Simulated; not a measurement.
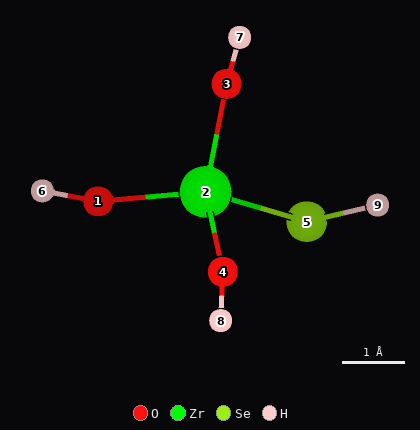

The structure (ball-and-stick view, seen on its broad side; atoms are numbered from 1 in the order of the input). Sticks mark near contacts.

**ZrH$_{4}$SeO$_{3}$: single-point calculation**

ZrH$_{4}$SeO$_{3}$, multiplicity 2, set up with UKS wB97M-V/def2-TZVP.

The geometry comes from this level: PBE0-D4/def2-TZVP.

The input:
```yaml
crystal:
  periodic: [false, false, false]
  atoms:
    - {symbol: O, position_ang: [-1.259041, -0.016890, 1.649601]}
    - {symbol: Zr, position_ang: [-0.083499, -0.023647, 0.141956]}
    - {symbol: O, position_ang: [1.748195, 0.231872, 0.635979]}
    - {symbol: O, position_ang: [-0.235176, -1.640466, -0.874667]}
    - {symbol: Se, position_ang: [-0.893394, 2.000672, -1.311956]}
    - {symbol: H, position_ang: [-1.598604, -0.037565, 2.539695]}
    - {symbol: H, position_ang: [2.688606, 0.161413, 0.767479]}
    - {symbol: H, position_ang: [-0.570716, -2.431396, -1.285538]}
    - {symbol: H, position_ang: [0.203638, 1.756018, -2.262539]}
basis:
  gaussian: {orbitals: def2-TZVP}
magnetization: {spin_polarized: true, initial_magnetization: 1}
hamiltonian: {xc: {name: wB97M-V}}
output: {forces: true}
```

Hardware: 4 threads of Arm Neoverse V1, 23 GiB of memory available, shared host.

Launch command:
```bash
dft run in.yaml --threads 4 --pin off --events-out ev --progress --plain --max-ram 11315MiB
```

The program's output:
```
Error: a molecule whose nuclei and cores have a total charge of 74 cannot have a net charge of 0 together with 1 unpaired electrons
```

Outcome:

- outcome: refused by the program

A setting was made wrong on purpose: the charge and multiplicity don't fit the number of electrons. The program refused the input: “a molecule whose nuclei and cores have a total charge of 74 cannot have a net charge of 0 together with 1 unpaired electrons”

Cost: the run behind this (9 atoms in its input) lasted 0.05 s of wall time on 4 threads of Arm Neoverse V1. The machine was shared, and the program was a development build.
